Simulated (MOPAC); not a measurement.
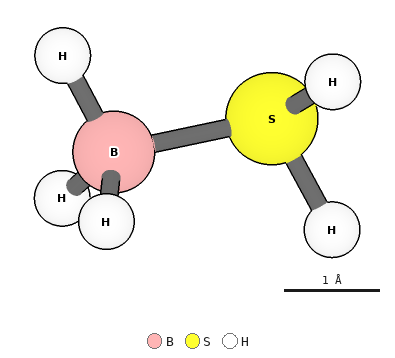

The input geometry (ball-and-stick view, seen at a tilt). Bond lengths as drawn: B–H 1.18 Å, B–S 1.76 Å and H–S 1.34 Å.

## Run report: BH$_{5}$S, frequency calculation (part 1 of 2)

- system: BH$_{5}$S, SMILES [BH3-][SH2+]
- method: MNDOD, closed shell (MOPAC 23.2.5)

The geometry was optimised with MNDOD.

**Input file (job.mop)**
```
MNDOD THERMO(298,398,100) SINGLET FORCE THREADS=1 AUX(PRECISION=6)
BH5S

B -0.455534 1 -0.364097 1 -0.457361 1
S 0.528322 1 0.901046 1 0.267880 1
H -1.580924 1 -0.010506 1 -0.453478 1
H -0.370936 1 -1.390293 1 0.115667 1
H -0.106599 1 -0.514499 1 -1.574125 1
H 0.237789 1 0.936957 1 1.571801 1
H 1.766362 1 0.416991 1 0.405245 1
```

Launch command:
```bash
mopac job.mop
```

**What the program printed**
```
MOPAC v23.2.5
MNDOD CALCULATION RESULTS

 *  MNDOD      - The MNDOD Hamiltonian to be used
 *  SINGLET    - SPIN STATE DEFINED AS A SINGLET
 *  FORCE      - FORCE CALCULATION SPECIFIED
 *  THREADS=1  - MULTI-THREADING NOT USED
 *  AUX        - OUTPUT AUXILIARY INFORMATION
 *  THERMO     - THERMODYNAMIC QUANTITIES TO BE CALCULATED
MNDOD THERMO(298,398,100) SINGLET FORCE THREADS=1 AUX(PRECISION=6)
 BH5S

   ATOM   CHEMICAL          X               Y               Z
  NUMBER   SYMBOL      (ANGSTROMS)     (ANGSTROMS)     (ANGSTROMS)

     1       B         -0.45553400  *  -0.36409700  *  -0.45736100  *
     2       S          0.52832200  *   0.90104600  *   0.26788000  *
     3       H         -1.58092400  *  -0.01050600  *  -0.45347800  *
     4       H         -0.37093600  *  -1.39029300  *   0.11566700  *
     5       H         -0.10659900  *  -0.51449900  *  -1.57412500  *
     6       H          0.23778900  *   0.93695700  *   1.57180100  *
     7       H          1.76636200  *   0.41699100  *   0.40524500  *

          CARTESIAN COORDINATES

    NO.       ATOM           X           Y           Z

     1         B         -0.4555     -0.3641     -0.4574
     2         S          0.5283      0.9010      0.2679
     3         H         -1.5809     -0.0105     -0.4535
     4         H         -0.3709     -1.3903      0.1157
     5         H         -0.1066     -0.5145     -1.5741
     6         H          0.2378      0.9370      1.5718
     7         H          1.7664      0.4170      0.4052

           Empirical Formula: H5 B S  =     7 atoms

      MOLECULAR POINT GROUP   :   Cs

 SINGLET STATE CALCULATION

      RHF CALCULATION, NO. OF DOUBLY OCCUPIED LEVELS = 7

          HEAT OF FORMATION =     -33.776901 KCALS/MOLE

          CARTESIAN COORDINATE DERIVATIVES

   NUMBER  ATOM         X            Y            Z

     1       B     -0.004507    -0.007766     0.007593
     2       S      0.053616     0.007431    -0.016720
     3       H     -0.014257    -0.000083     0.011685
     4       H     -0.015385     0.018774    -0.000612
     5       H      0.003687    -0.011099     0.000001
     6       H     -0.015686    -0.010017     0.000626
     7       H     -0.007468     0.002760    -0.002572

 DIPOLE           X         Y         Z       TOTAL
 POINT-CHG.     6.367     0.668    -1.108     6.497
 HYBRID        -1.097    -0.794     1.316     1.888
 SUM            5.270    -0.126     0.208     5.276

          GRADIENT NORM =   0.06950

          MOLECULAR WEIGHT =   47.91

          ROTATIONAL CONSTANTS IN CM(-1)

          A =    2.45280609   B =    0.44136948   C =    0.43188600

           PRINCIPAL MOMENTS OF INERTIA IN UNITS OF 10**(-40)*GRAM-CM**2

          A =       11.4130   B =       63.4253   C =       64.8180

          ORIENTATION OF MOLECULE IN FORCE CALCULATION

    NO.       ATOM         X         Y         Z

     1          B      -1.2428    0.0166   -0.0275
     2          S       0.5163    0.0166   -0.0275
     3          H      -1.6163    1.1355   -0.0275
     4          H      -1.6972   -0.5425    0.9049
     5          H      -1.6162   -0.5104   -1.0146
     6          H       0.9173    0.4585    1.1683
     7          H       0.9173   -1.2472    0.1396

    FIRST DERIVATIVES WILL BE USED IN THE CALCULATION OF SECOND DERIVATIVES

          ESTIMATED TIME TO COMPLETE CALCULATION =        0.33 SECONDS

    FOR POINT-GROUP Cs   THERE ARE   2 UNIQUE SYMMETRY FUNCTIONS.

 STEP:   1 TIME =     0.00 SECS, INTEGRAL =      0.00 TIME LEFT: 172800.00
 STEP:   2 TIME =     0.01 SECS, INTEGRAL =      0.01 TIME LEFT: 172799.99
 STEP:   3 TIME =     0.00 SECS, INTEGRAL =      0.01 TIME LEFT: 172799.99
 STEP:   4 TIME =     0.01 SECS, INTEGRAL =      0.02 TIME LEFT: 172799.98
 STEP:   5 TIME =     0.01 SECS, INTEGRAL =      0.02 TIME LEFT: 172799.98
 STEP:   6 TIME =     0.00 SECS, INTEGRAL =      0.02 TIME LEFT: 172799.98
 STEP:   7 TIME =     0.01 SECS, INTEGRAL =      0.03 TIME LEFT: 172799.97
 STEP:   8 TIME =     0.00 SECS, INTEGRAL =      0.03 TIME LEFT: 172799.97
 STEP:   9 TIME =     0.01 SECS, INTEGRAL =      0.04 TIME LEFT: 172799.96
 STEP:  10 TIME =     0.00 SECS, INTEGRAL =      0.04 TIME LEFT: 172799.96
 STEP:  11 TIME =     0.01 SECS, INTEGRAL =      0.05 TIME LEFT: 172799.95
 STEP:  12 TIME =     0.00 SECS, INTEGRAL =      0.05 TIME LEFT: 172799.95
 STEP:  13                       INTEGRAL =      0.05 TIME LEFT: 172799.95
 STEP:  14                       INTEGRAL =      0.05 TIME LEFT: 172799.95
 STEP:  15                       INTEGRAL =      0.05 TIME LEFT: 172799.95
 STEP:  16 TIME =     0.01 SECS, INTEGRAL =      0.05 TIME LEFT: 172799.95
 STEP:  17 TIME =     0.00 SECS, INTEGRAL =      0.05 TIME LEFT: 172799.95
 STEP:  18 TIME =     0.01 SECS, INTEGRAL =      0.06 TIME LEFT: 172799.94
 STEP:  19                       INTEGRAL =      0.06 TIME LEFT: 172799.94
 STEP:  20                       INTEGRAL =      0.06 TIME LEFT: 172799.94
 STEP:  21                       INTEGRAL =      0.06 TIME LEFT: 172799.94

(To convert to Hartree/Bohr^2, multiply by (10^(-21) x N x a0^2)/(4.184 x 627.51) =  0.0642)

           FORCE MATRIX IN MILLIDYNES/ANGSTROM

                  B  1       S  2       H  3       H  4       H  5       H  6
 ------------------------------------------------------------------------------
     B    1  11.726827
     S    2   3.357840  10.392454
     H    3   4.210906   0.566626   4.741166
     H    4   4.212078   0.662105   0.432549   4.741684
     H    5   4.210759   0.566912   0.431782   0.432627   4.741166
     H    6   0.440819   4.934406   0.015386   0.030283   0.096407   5.072083
     H    7   0.440431   4.935042   0.096400   0.030153   0.015426   0.468721

                  H  7
 ------------------
     H    7   5.072083

          HEAT OF FORMATION =     -33.776901 KCALS/MOLE

          ZERO POINT ENERGY      35.170 KCAL/MOL

           NORMAL COORDINATE ANALYSIS (Total motion = 1 Angstrom)

   Root No.       1         2         3         4         5         6         7         8

                 1 A"      2 A"      1 A'      2 A'      3 A'      3 A"      4 A'      5 A'

                 193.3     748.6     788.8     895.7    1024.0    1051.1    1281.8    1311.8

           1    0.0000   -0.0000    0.0004    0.2208    0.0150   -0.0000   -0.0174   -0.0426
           2    0.0027   -0.0192    0.0117   -0.0101    0.0309   -0.0530   -0.0006    0.0026
           3    0.0016   -0.0116   -0.0195    0.0168   -0.0513   -0.0319    0.0011   -0.0042
           4    0.0000   -0.0000    0.0138   -0.0804   -0.0175   -0.0000    0.0037   -0.0070
           5   -0.0089   -0.0028    0.0032    0.0045   -0.0111    0.0159   -0.0048    0.0033
           6   -0.0054   -0.0017   -0.0052   -0.0074    0.0185    0.0096    0.0079   -0.0054
           7    0.0013    0.1997   -0.1209    0.1644   -0.1019    0.1920    0.1329    0.2004
           8    0.0023    0.0588   -0.0356   -0.0209   -0.0146    0.0207    0.0492    0.0844
           9    0.1805    0.0458    0.0655   -0.0136    0.0600    0.0416    0.0393    0.0276
          10    0.0000    0.0000    0.2043    0.1012    0.2587    0.0000    0.0694    0.1959
          11   -0.1423    0.0781   -0.0377    0.0140   -0.0282    0.0635   -0.0198   -0.0485
          12   -0.0859    0.0472    0.0624   -0.0232    0.0467    0.0384    0.0329    0.0806
          13   -0.0013   -0.1998   -0.1209    0.1644   -0.1019   -0.1920    0.1329    0.2003
          14    0.1608    0.0679   -0.0414    0.0219   -0.0464    0.0464   -0.0579   -0.0640
          15   -0.0822    0.0307    0.0620    0.0121    0.0409   -0.0010   -0.0251   -0.0617
          16    0.0041   -0.2184   -0.2033   -0.1194    0.1710    0.2181   -0.1335    0.0425
          17    0.2119    0.0242   -0.0578   -0.0426    0.0763   -0.0149    0.2628   -0.1350
          18   -0.0881    0.0621    0.0920    0.0288   -0.0806   -0.0541   -0.0536    0.0351
          19   -0.0041    0.2184   -0.2033   -0.1194    0.1710   -0.2180   -0.1335    0.0425
          20    0.0209    0.0662   -0.0544   -0.0056    0.0358   -0.0548   -0.0751    0.0319
          21    0.2286   -0.0076    0.0940    0.0511   -0.1050    0.0121   -0.2574    0.1361

   Root No.       9        10        11        12        13        14        15

                 6 A'      4 A"      7 A'      5 A"      8 A'      6 A"      9 A'

                1334.4    1341.0    2900.3    2911.6    2912.9    2943.9    2964.3

           1    0.0083   -0.0000    0.0282   -0.0000    0.0030   -0.0000    0.0017
           2    0.0192   -0.0321   -0.0009   -0.0466    0.0280   -0.0103   -0.0030
           3   -0.0318   -0.0194    0.0015   -0.0281   -0.0464   -0.0062    0.0049
           4    0.0000    0.0000    0.0003    0.0000    0.0005    0.0000    0.0079
           5    0.0015   -0.0018    0.0003    0.0029   -0.0004   -0.0161   -0.0081
           6   -0.0025   -0.0011   -0.0005    0.0018    0.0006   -0.0097    0.0134
           7    0.0367   -0.1549   -0.1014   -0.1325    0.0755   -0.0279   -0.0106
           8    0.0239   -0.0797    0.2972    0.3587   -0.2020    0.0762    0.0351
           9    0.3386    0.1943    0.0009   -0.0041   -0.0098   -0.0002    0.0008
          10   -0.1810   -0.0000   -0.1189   -0.0000   -0.1814   -0.0000    0.0125
          11    0.0562    0.3478   -0.1466   -0.0092   -0.2090   -0.0005    0.0122
          12   -0.0932    0.2098    0.2439   -0.0056    0.3465   -0.0003   -0.0202
          13    0.0366    0.1549   -0.1014    0.1325    0.0755    0.0279   -0.0106
          14   -0.3106    0.1348   -0.1401    0.1637    0.1029    0.0354   -0.0171
          15    0.1368   -0.1611   -0.2620    0.3192    0.1742    0.0675   -0.0307
          16    0.0086   -0.0158    0.0051   -0.0229   -0.0087    0.1231   -0.1308
          17   -0.0307   -0.0016    0.0067   -0.0275   -0.0133    0.1329   -0.1569
          18    0.0072    0.0027    0.0152   -0.0751   -0.0309    0.3601   -0.3877
          19    0.0085    0.0158    0.0051    0.0229   -0.0087   -0.1232   -0.1308
          20    0.0079    0.0016   -0.0165   -0.0793    0.0335    0.3805    0.4161
          21    0.0304   -0.0027    0.0021    0.0107   -0.0027   -0.0503   -0.0420

           MASS-WEIGHTED COORDINATE ANALYSIS (NORMAL COORDINATES)

   Root No.       1         2         3         4         5         6         7         8

                 1 A"      2 A"      1 A'      2 A'      3 A'      3 A"      4 A'      5 A'

                 193.3     748.6     788.8     895.7    1024.0    1051.1    1281.8    1311.8

           1    0.0000   -0.0000    0.0032    0.7911    0.0989   -0.0000   -0.1173   -0.3058
           2    0.0199   -0.1378    0.0847   -0.0363    0.2037   -0.3564   -0.0043    0.0183
           3    0.0120   -0.0829   -0.1407    0.0603   -0.3380   -0.2148    0.0073   -0.0303
           4    0.0000   -0.0000    0.1714   -0.4965   -0.1990   -0.0000    0.0432   -0.0871
           5   -0.1117   -0.0344    0.0394    0.0276   -0.1264    0.1848   -0.0557    0.0403
           6   -0.0674   -0.0210   -0.0650   -0.0457    0.2099    0.1113    0.0922   -0.0669
           7    0.0029    0.4366   -0.2661    0.1799   -0.2052    0.3943    0.2739    0.4388
           8    0.0051    0.1286   -0.0784   -0.0229   -0.0294    0.0426    0.1014    0.1849
           9    0.4019    0.1002    0.1442   -0.0149    0.1208    0.0855    0.0811    0.0603
          10    0.0000    0.0001    0.4495    0.1107    0.5206    0.0001    0.1430    0.4291
          11   -0.3169    0.1707   -0.0830    0.0153   -0.0568    0.1305   -0.0407   -0.1062
          12   -0.1912    0.1031    0.1374   -0.0254    0.0939    0.0788    0.0678    0.1765
          13   -0.0029   -0.4367   -0.2660    0.1799   -0.2051   -0.3944    0.2738    0.4387
          14    0.3579    0.1485   -0.0912    0.0240   -0.0933    0.0954   -0.1193   -0.1401
          15   -0.1829    0.0672    0.1365    0.0133    0.0822   -0.0020   -0.0517   -0.1352
          16    0.0091   -0.4773   -0.4474   -0.1307    0.3441    0.4480   -0.2751    0.0931
          17    0.4718    0.0529   -0.1271   -0.0466    0.1535   -0.0305    0.5417   -0.2956
          18   -0.1961    0.1358    0.2025    0.0315   -0.1622   -0.1112   -0.1105    0.0768
          19   -0.0091    0.4774   -0.4473   -0.1307    0.3442   -0.4479   -0.2751    0.0931
          20    0.0465    0.1448   -0.1198   -0.0061    0.0720   -0.1126   -0.1548    0.0699
          21    0.5089   -0.0166    0.2069    0.0559   -0.2114    0.0248   -0.5304    0.2980

   Root No.       9        10        11        12        13        14        15

                 6 A'      4 A"      7 A'      5 A"      8 A'      6 A"      9 A'

                1334.4    1341.0    2900.3    2911.6    2912.9    2943.9    2964.3
```

The MOPAC run behind this (7 atoms in its input) took 0.11 s of wall time on one thread of Arm Neoverse N1. The host was shared, so the time is rough.
